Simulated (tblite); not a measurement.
Geometry relaxation of C3H14N2Si3 (part 1 of 3)

C3H14N2Si3, computed with GFN2-xTB geometry optimisation, gas phase (tblite 0.8.0).

It belongs to a series of runs on one base structure; here: Si replaced by C.

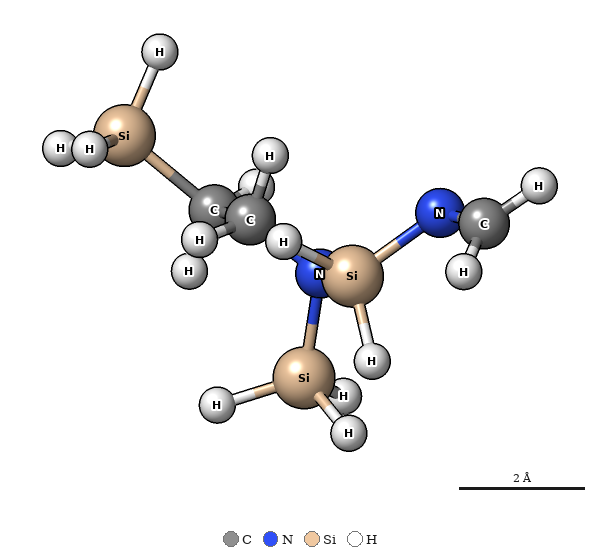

The input geometry (ball-and-stick view, seen at a tilt). Bond lengths as drawn: C–C 1.50 Å, C–H 1.09 to 1.13 Å, C–N 1.29 to 1.42 Å, C–Si 1.89 Å, H–Si 1.45 to 1.49 Å and N–Si 1.75 to 1.80 Å.

Input file
```
{"job": {"kind": "relax", "xc": "GFN2-xTB", "basis": "xTB"}, "charge": 0, "multiplicity": 1}
C      3.825000     1.694300    -0.516000
N      2.632900     1.306000    -0.804500
Si     1.778400     0.314500     0.364000
N      0.395400    -0.519300    -0.424800
Si     0.467000    -2.223900     0.054500
C     -0.789300     0.185600    -0.072600
C     -2.057400    -0.377600    -0.641700
Si    -3.427000     0.760900    -0.014400
H      4.245300     1.392500     0.460100
H      4.405900     2.317900    -1.201400
H      2.678100    -0.684500     0.909800
H      1.229300     1.213400     1.413000
H      0.298000    -3.143800    -1.099900
H      1.847000    -2.512100     0.537100
H     -0.440800    -2.603500     1.135100
H     -0.901500     0.261500     1.035500
H     -0.703100     1.238700    -0.467700
H     -2.104600    -0.445100    -1.725600
H     -2.232000    -1.402000    -0.231200
H     -3.438400     1.925400    -0.897000
H     -3.004300     1.256400     1.312500
H     -4.714100     0.063800     0.072900
```

The first line tells a small driver script what to run in tblite; the rest is the geometry in Å.

Hardware: 1 CPU thread, shared host.

Command:
```bash
OMP_NUM_THREADS=1 python <driver script> task.json out
```

Output
```
step      E/eV     max force
  0    -669.03146    2.411
  1    -669.19574    1.927
  2    -669.27839    0.813
  3    -669.32668    0.558
  4    -669.37622    0.420
  5    -669.39776    0.360
  6    -669.43512    0.403
  7    -669.47210    0.455
  8    -669.51150    0.472
  9    -669.53743    0.349
 10    -669.55845    0.336
 11    -669.57529    0.346
 12    -669.59436    0.371
 13    -669.61738    0.354
 14    -669.63982    0.331
 15    -669.65788    0.269
 16    -669.67394    0.298
 17    -669.68960    0.263
 18    -669.70431    0.285
 19    -669.72067    0.284
 20    -669.74165    0.341
 21    -669.76527    0.364
 22    -669.78493    0.274
 23    -669.79868    0.259
 24    -669.80925    0.225
 25    -669.81862    0.211
 26    -669.82801    0.241
 27    -669.83711    0.260
 28    -669.84517    0.207
 29    -669.85166    0.231
 30    -669.85819    0.204
 31    -669.86491    0.181
 32    -669.87093    0.177
 33    -669.87609    0.196
 34    -669.88030    0.139
 35    -669.88404    0.144
 36    -669.88794    0.176
 37    -669.89236    0.175
 38    -669.89693    0.163
 39    -669.90093    0.134
 40    -669.90435    0.123
 41    -669.90764    0.136
 42    -669.91107    0.147
 43    -669.91469    0.144
 44    -669.91814    0.132
 45    -669.92110    0.109
 46    -669.92378    0.108
 47    -669.92642    0.103
 48    -669.92880    0.135
 49    -669.93055    0.103
 50    -669.93210    0.114
 51    -669.93377    0.100
 52    -669.93605    0.099
 53    -669.93805    0.100
 54    -669.94014    0.128
 55    -669.94203    0.156
 56    -669.94413    0.149
 57    -669.94640    0.118
 58    -669.94883    0.129
 59    -669.95090    0.122
 60    -669.95257    0.087
 61    -669.95410    0.076
 62    -669.95578    0.095
 63    -669.95792    0.118
 64    -669.95986    0.216
 65    -669.96293    0.240
 66    -669.96580    0.183
 67    -669.97032    0.138
 68    -669.97183    0.112
 69    -669.97465    0.114
 70    -669.97621    0.094
 71    -669.97706    0.090
 72    -669.97813    0.075
 73    -669.97947    0.087
 74    -669.98051    0.075
 75    -669.98115    0.043
 76    -669.98158    0.041
 77    -669.98198    0.048
 78    -669.98245    0.055
 79    -669.98296    0.066
 80    -669.98338    0.045
 81    -669.98365    0.037
 82    -669.98386    0.033
 83    -669.98402    0.029
 84    -669.98418    0.024
 85    -669.98434    0.028
 86    -669.98455    0.034
 87    -669.98476    0.026
 88    -669.98494    0.029
 89    -669.98506    0.030
 90    -669.98515    0.028
 91    -669.98525    0.032
 92    -669.98536    0.025
 93    -669.98550    0.032
 94    -669.98566    0.034
 95    -669.98587    0.036
 96    -669.98616    0.040
 97    -669.98651    0.041
 98    -669.98689    0.048
 99    -669.98725    0.039
100    -669.98759    0.043
101    -669.98795    0.048
102    -669.98837    0.050
103    -669.98893    0.054
104    -669.98961    0.051
105    -669.99032    0.051
106    -669.99096    0.051
107    -669.99153    0.048
108    -669.99215    0.077
109    -669.99286    0.059
110    -669.99357    0.086
111    -669.99428    0.071
112    -669.99498    0.065
113    -669.99585    0.062
114    -669.99666    0.046
115    -669.99726    0.050
116    -669.99772    0.044
117    -669.99822    0.053
118    -669.99886    0.057
119    -669.99951    0.103
120    -670.00047    0.099
121    -670.00183    0.080
122    -670.00305    0.064
123    -670.00192    0.227
124    -670.00514    0.076
125    -670.00650    0.079
126    -670.00646    0.261
127    -670.01103    0.080
128    -670.01311    0.084
129    -670.00885    0.392
130    -670.01609    0.069
131    -670.01731    0.079
132    -670.01800    0.178
133    -670.02021    0.095
134    -670.02136    0.095
135    -670.02888    0.141
136    -670.03219    0.172
137    -670.03731    0.218
138    -670.04223    0.154
139    -670.04584    0.200
140    -670.03856    0.356
141    -670.05294    0.115
142    -670.05587    0.127
143    -670.06108    0.178
144    -670.06521    0.203
145    -670.06987    0.158
146    -670.07569    0.130
147    -670.07915    0.204
148    -670.08314    0.130
149    -670.08515    0.107
150    -670.08733    0.094
151    -670.08929    0.102
152    -670.09165    0.125
153    -670.09414    0.121
154    -670.09705    0.141
155    -670.10069    0.159
156    -670.10430    0.122
157    -670.10646    0.110
158    -670.10690    0.143
159    -670.10827    0.085
160    -670.10912    0.078
161    -670.11022    0.055
162    -670.11180    0.079
163    -670.11249    0.071
164    -670.11352    0.064
165    -670.11450    0.069
166    -670.11577    0.071
167    -670.11717    0.071
168    -670.11854    0.087
169    -670.11961    0.080
170    -670.12053    0.067
171    -670.12157    0.068
172    -670.12278    0.067
173    -670.12407    0.061
174    -670.12516    0.054
175    -670.12595    0.053
176    -670.12660    0.054
177    -670.12729    0.044
178    -670.12805    0.052
179    -670.12891    0.068
180    -670.12965    0.063
181    -670.13042    0.049
182    -670.13108    0.050
183    -670.13163    0.055
184    -670.13208    0.046
185    -670.13251    0.058
186    -670.13300    0.050
187    -670.13361    0.042
188    -670.13421    0.044
189    -670.13495    0.047
190    -670.13556    0.055
191    -670.13611    0.049
192    -670.13661    0.052
193    -670.13703    0.038
194    -670.13739    0.043
195    -670.13776    0.040
196    -670.13824    0.036
197    -670.13862    0.029
198    -670.13900    0.034
199    -670.13924    0.031
200    -670.13941    0.041
201    -670.13959    0.027
202    -670.13978    0.029
203    -670.13998    0.047
204    -670.14018    0.046
205    -670.14035    0.045
206    -670.14051    0.035
207    -670.14066    0.029
208    -670.14079    0.028
209    -670.14097    0.038
210    -670.14122    0.051
211    -670.14158    0.060
212    -670.14198    0.056
213    -670.14234    0.044
214    -670.14258    0.035
215    -670.14275    0.039
216    -670.14292    0.028
217    -670.14320    0.025
218    -670.14341    0.029
219    -670.14381    0.040
220    -670.14423    0.047
221    -670.14466    0.048
222    -670.14506    0.047
223    -670.14545    0.049
224    -670.14588    0.045
225    -670.14623    0.057
226    -670.14655    0.040
227    -670.14677    0.025
228    -670.14697    0.025
229    -670.14708    0.021
230    -670.14721    0.017
231    -670.14730    0.016
232    -670.14739    0.015
233    -670.14745    0.016
234    -670.14749    0.014
235    -670.14753    0.014
236    -670.14757    0.013
237    -670.14763    0.021
238    -670.14770    0.026
239    -670.14776    0.025
240    -670.14781    0.017
241    -670.14786    0.015
242    -670.14791    0.016
243    -670.14795    0.013
244    -670.14798    0.013
245    -670.14801    0.014
246    -670.14803    0.012
247    -670.14807    0.010
```

Trajectory as extended XYZ (Å, eV, eV/Å), 22 of the 248 frames kept, from step=0 to step=247
```
22
Properties=species:S:1:pos:R:3:forces:R:3 step=0 energy=-669.03146
C     3.8250    1.6943   -0.5160   -1.9490  -0.7980   0.0000
N     2.6329    1.3060   -0.8045    1.8210   0.5450   0.5170
Si    1.7784    0.3145    0.3640   -0.6780   0.3670  -0.8030
N     0.3954   -0.5193   -0.4248    1.8540  -0.7310   1.3570
Si    0.4670   -2.2239    0.0545    0.3540  -0.2610  -0.7030
C    -0.7893    0.1856   -0.0726   -0.4070   1.1730  -0.3560
C    -2.0574   -0.3776   -0.6417   -0.9820  -0.9010   0.6160
Si   -3.4270    0.7609   -0.0144   -0.1770   0.2640   0.2340
H     4.2453    1.3925    0.4601    0.3590   0.3920  -0.5740
H     4.4059    2.3179   -1.2014   -0.3040  -0.2730   0.2590
H     2.6781   -0.6845    0.9098    0.2340   0.2230   0.2270
H     1.2293    1.2134    1.4130    0.2610  -0.2390  -0.1760
H     0.2980   -3.1438   -1.0999   -0.1760   0.4510   0.1870
H     1.8470   -2.5121    0.5371   -0.5130  -0.1880  -0.1220
H    -0.4408   -2.6035    1.1351   -0.0800   0.1170   0.0320
H    -0.9015    0.2615    1.0355   -0.0220  -0.0020  -0.4870
H    -0.7031    1.2387   -0.4677    0.1190  -0.6830   0.3980
H    -2.1046   -0.4451   -1.7256    0.4490  -0.0480   0.0090
H    -2.2320   -1.4020   -0.2312    0.2490   0.5290  -0.4090
H    -3.4384    1.9254   -0.8970   -0.1980   0.0560  -0.0630
H    -3.0043    1.2564    1.3125   -0.2710  -0.0940  -0.0970
H    -4.7141    0.0638    0.0729    0.0590   0.1020  -0.0450
22
Properties=species:S:1:pos:R:3:forces:R:3 step=12 energy=-669.59436
C     3.8260    1.7149   -0.5506   -0.2280  -0.0920  -0.0010
N     2.6624    1.3043   -0.7593   -0.0980   0.0720  -0.2220
Si    1.8196    0.3398    0.4219    0.1000  -0.1010   0.1690
N     0.4805   -0.6021   -0.1694   -0.0170   0.0460   0.1850
Si    0.4650   -2.3329    0.0317   -0.2130   0.2550   0.1650
C    -0.7657    0.1571   -0.0336    0.0880   0.0870  -0.0720
C    -2.0569   -0.4007   -0.6199    0.1540  -0.0520   0.0780
Si   -3.4546    0.7652   -0.0368    0.0160  -0.0430  -0.1020
H     4.3706    1.4686    0.3574    0.3100   0.0450   0.0940
H     4.3384    2.3416   -1.2699   -0.0800   0.0200  -0.1060
H     2.8214   -0.5352    1.0325   -0.0840  -0.0970   0.0730
H     1.3226    1.2779    1.4371    0.0070   0.0060  -0.0010
H     0.1152   -2.9874   -1.2321   -0.0450   0.0520   0.0260
H     1.7909   -2.7351    0.4937   -0.0380  -0.0820  -0.0860
H    -0.5147   -2.6138    1.1035    0.0960  -0.1490  -0.1470
H    -0.9530    0.3404    1.0395    0.1500  -0.0180  -0.1690
H    -0.5769    1.1231   -0.5119   -0.0670   0.0930   0.1170
H    -1.9889   -0.4682   -1.7079    0.0080   0.0480   0.0760
H    -2.2203   -1.4170   -0.2574   -0.0180   0.0420   0.0360
H    -3.5659    1.9295   -0.9117    0.0450   0.0360  -0.0890
H    -3.1752    1.2422    1.3165    0.0400   0.0150   0.0760
H    -4.7506    0.1071    0.0242   -0.1280  -0.1850  -0.0990
22
Properties=species:S:1:pos:R:3:forces:R:3 step=24 energy=-669.80925
C     3.8001    1.7270   -0.6600    0.0120  -0.0180  -0.0110
N     2.6571    1.2261   -0.6340   -0.0990  -0.0410  -0.0290
Si    1.8906    0.2992    0.6218    0.0240   0.0330  -0.0430
N     0.4934   -0.5815    0.0658    0.0590   0.0280   0.0680
Si    0.3453   -2.3134    0.0376    0.0700   0.0160  -0.1400
C    -0.7063    0.2556    0.0617    0.0750   0.0180   0.0510
C    -1.9646   -0.3410   -0.5402    0.1170  -0.1120  -0.0330
Si   -3.4865    0.7137   -0.1146    0.1440  -0.0580  -0.0140
H     4.5690    1.5809    0.1135   -0.1040   0.0030  -0.1420
H     4.0835    2.3643   -1.4984   -0.0120  -0.0750   0.0670
H     2.8040   -0.6223    1.2751    0.0480  -0.1600   0.0710
H     1.4515    1.3480    1.5475   -0.0610  -0.0180   0.1060
H    -0.1277   -2.7022   -1.2986    0.0090  -0.0160   0.0340
H     1.6509   -2.9270    0.2983   -0.0360   0.1800  -0.0440
H    -0.5786   -2.8615    1.0492    0.0180   0.1170   0.0010
H    -0.9111    0.5316    1.1036   -0.0870   0.0070   0.0770
H    -0.4804    1.1861   -0.4638    0.0960   0.0520  -0.0650
H    -1.8493   -0.4556   -1.6161    0.0600   0.0500  -0.0940
H    -2.0901   -1.3473   -0.1531   -0.1290  -0.1160   0.1430
H    -3.5561    1.8582   -1.0198   -0.0360   0.0720  -0.0220
H    -3.3071    1.1758    1.2631   -0.1370   0.0330   0.0210
H    -4.6980   -0.0952   -0.2407   -0.0310   0.0060  -0.0040
22
Properties=species:S:1:pos:R:3:forces:R:3 step=35 energy=-669.88404
C     3.7321    1.6862   -0.7288   -0.1320  -0.0580   0.0030
N     2.6029    1.1724   -0.5783    0.0810   0.0510   0.0540
Si    1.9246    0.2626    0.7352    0.0100   0.0200   0.0510
N     0.5012   -0.5544    0.1775   -0.0010  -0.0400  -0.0750
Si    0.3362   -2.2635   -0.0113    0.0140  -0.0550   0.0410
C    -0.6710    0.3029    0.1214   -0.0230  -0.0190  -0.0080
C    -1.9004   -0.3252   -0.5026   -0.0790  -0.0300  -0.0100
Si   -3.4641    0.6971   -0.1681   -0.0760   0.0340  -0.0130
H     4.5696    1.5675   -0.0318   -0.0160  -0.0090  -0.0680
H     3.9248    2.3080   -1.6035   -0.0130  -0.0770   0.0520
H     2.7726   -0.7445    1.3722    0.0370   0.0990  -0.0500
H     1.4884    1.2935    1.6872    0.0670  -0.0290   0.0400
H    -0.1899   -2.6260   -1.3349    0.0660   0.0240   0.0310
H     1.6770   -2.8046    0.1734    0.0180  -0.0380  -0.0310
H    -0.5617   -2.8161    1.0204    0.0590  -0.0320  -0.0140
H    -0.9175    0.6086    1.1479    0.0150   0.0450   0.0180
H    -0.4105    1.2083   -0.4361   -0.0130   0.0480   0.0280
H    -1.7298   -0.4918   -1.5652   -0.0230   0.0870  -0.0600
H    -2.0583   -1.3123   -0.0732   -0.0120  -0.0420   0.1160
H    -3.5368    1.8547   -1.0635    0.0040  -0.0130   0.0140
H    -3.4655    1.1617    1.2260   -0.0010  -0.0180  -0.0790
H    -4.6344   -0.1656   -0.3666    0.0180   0.0520  -0.0410
22
Properties=species:S:1:pos:R:3:forces:R:3 step=47 energy=-669.92642
C     3.6479    1.6254   -0.7820   -0.0520  -0.0180  -0.0080
N     2.5163    1.1941   -0.4831    0.0220   0.0510   0.0240
Si    1.9308    0.2593    0.8507   -0.0310  -0.0100  -0.0300
N     0.5088   -0.5374    0.2455   -0.0220   0.0600   0.0400
Si    0.3873   -2.2400   -0.0281    0.0410   0.0450   0.0830
C    -0.6613    0.3318    0.1717   -0.0620  -0.0160  -0.0110
C    -1.8969   -0.3002   -0.4473    0.0050  -0.0540  -0.0180
Si   -3.4899    0.7159   -0.2346    0.0400  -0.0510  -0.0230
H     4.5558    1.4765   -0.1858   -0.0330  -0.0170  -0.0670
H     3.7631    2.1986   -1.7003    0.0560   0.0160   0.0340
H     2.8511   -0.7391    1.3890   -0.0230  -0.0140  -0.0350
H     1.5744    1.2204    1.9011   -0.0360  -0.0070  -0.0300
H    -0.1501   -2.5507   -1.3512   -0.0490   0.0040  -0.0800
H     1.7384   -2.7765    0.0594    0.0790  -0.0010   0.0180
H    -0.4448   -2.8623    1.0108   -0.0330  -0.0690   0.0210
H    -0.9128    0.6569    1.1928    0.0450   0.0300  -0.0340
H    -0.3924    1.2273   -0.4033   -0.0040  -0.0260   0.0870
H    -1.7160   -0.4923   -1.5053    0.0280  -0.0170  -0.0040
H    -2.0609   -1.2719    0.0211   -0.0190   0.0080   0.0100
H    -3.5183    1.8787   -1.1203    0.0470   0.0390  -0.0190
H    -3.6126    1.1547    1.1535   -0.0040   0.0370   0.0650
H    -4.6283   -0.1499   -0.5567    0.0050   0.0100  -0.0210
```

Timing: the GFN2-xTB geometry optimisation behind this (22 atoms in its input) took 2.8 s on one thread of Arm Neoverse V1, with a peak memory of 0.18 GiB. The machine was shared, so the time is rough.
